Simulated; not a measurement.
# A ladder of methods for [CF2]+ (SMILES F[C+]F)

[CF2]+: 3 atoms, total charge +1, spin state doublet. As SMILES, `F[C+]F`. The shape was relaxed beforehand at B3LYP/def2-SVP.

| atom | x (Å) | y (Å) | z (Å) |
| --- | --- | --- | --- |
| F | 0.3806 | 0.9767 | 0.3175 |
| C | 0.2767 | -0.2221 | 0.1277 |
| F | -0.6573 | -0.7546 | -0.4452 |

Quantity: the dissociation energy of the C2–F1 bond into singlet CF+ and doublet F (shapes relaxed at B3LYP/def2-SVP, no zero-point term), in eV. The values are calculated.

```json
{"level": "UHF/def2-TZVPP", "kind": "Hartree–Fock", "program": "unnamed code", "value (eV)": "2.04", "less CCSD(T)/def2-TZVPP": "-0.98", "CPU time (all runs)": "0.56 s"}
{"level": "USVWN5/def2-TZVPP", "kind": "LDA", "program": "unnamed code", "value (eV)": "4.91", "less CCSD(T)/def2-TZVPP": "+1.89", "CPU time (all runs)": "0.77 s"}
{"level": "UBLYP/def2-TZVPP", "kind": "GGA", "program": "unnamed code", "value (eV)": "3.61", "less CCSD(T)/def2-TZVPP": "+0.59", "CPU time (all runs)": "1.2 s"}
{"level": "U-r2SCAN/def2-TZVPP", "kind": "meta-GGA", "program": "unnamed code", "value (eV)": "3.85", "less CCSD(T)/def2-TZVPP": "+0.83", "CPU time (all runs)": "2.4 s"}
{"level": "UB3LYP/def2-TZVPP", "kind": "global hybrid", "program": "unnamed code", "value (eV)": "3.44", "less CCSD(T)/def2-TZVPP": "+0.42", "CPU time (all runs)": "1.4 s"}
{"level": "UPBE0-D4/def2-TZVPP", "kind": "global hybrid", "program": "unnamed code", "value (eV)": "3.66", "less CCSD(T)/def2-TZVPP": "+0.64", "CPU time (all runs)": "1.3 s"}
{"level": "UCAM-B3LYP/def2-TZVPP", "kind": "range-separated hybrid", "program": "unnamed code", "value (eV)": "3.52", "less CCSD(T)/def2-TZVPP": "+0.50", "CPU time (all runs)": "1.4 s"}
{"level": "UMP2/def2-TZVPP", "kind": "perturbation theory", "program": "unnamed code", "value (eV)": "3.47", "less CCSD(T)/def2-TZVPP": "+0.45", "CPU time (all runs)": "0.93 s"}
{"level": "UCCSD(T)/def2-TZVPP", "kind": "coupled cluster or CI", "program": "unnamed code", "value (eV)": "3.02", "less CCSD(T)/def2-TZVPP": "0.00", "CPU time (all runs)": "7.1 s"}
```

UCCSD(T)/def2-TZVPP is the highest level here, not the true value. The values span 2.04 to 4.91 eV. Hartree–Fock misses the correlation of the electron pair that is broken and comes out low. A fragment with an even electron count was run as a singlet and may have a lower triplet. Measured bond enthalpies also hold zero-point and thermal terms, a few tenths of an eV less. Times are those of the runs behind each value, whatever else they computed, on shared processors: orders of magnitude only.

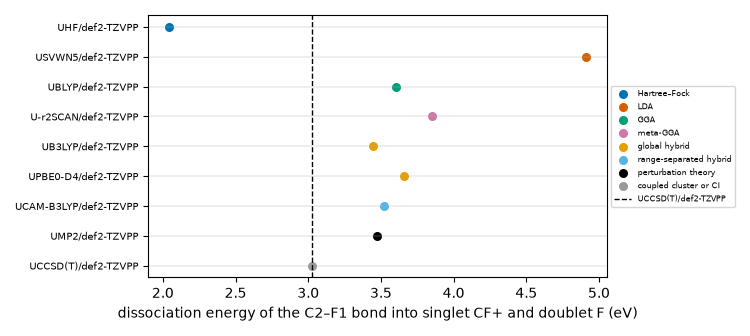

The values of the table, level by level.
